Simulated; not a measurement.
```xyz
8
charge -1, multiplicity 1
Si    0.2607   -0.4506    0.1220
C     1.4145   -0.2472    1.3737
S    -2.2279    1.6668   -1.8946
H    -0.6406    0.5803   -0.5313
H    -2.4325    0.4397   -2.4079
H     1.6048    0.7169    1.8350
H     2.0076   -1.0692    1.7635
H     0.1356   -1.8490   -0.3911
```

What structure does this define?

The species is CH5SSi(-). Judged by distances it falls into 2 fragments: CH4Si, HS. The point group is Cs. All atoms lie on one plane. Coordination: 1 Si trigonal planar; 1 C trigonal planar.

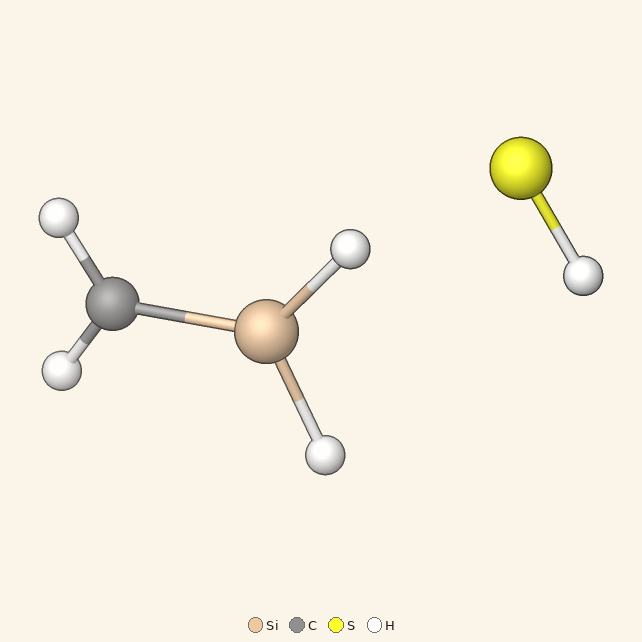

Figure made from data computed with an electronic-structure code.

Timing: the wB97M-V/def2-TZVPPD run behind this (8 atoms in its input) needed 5 s of wall time on 2 threads of Intel Xeon 6975P-C. The host was shared with other jobs. The program was a development build.
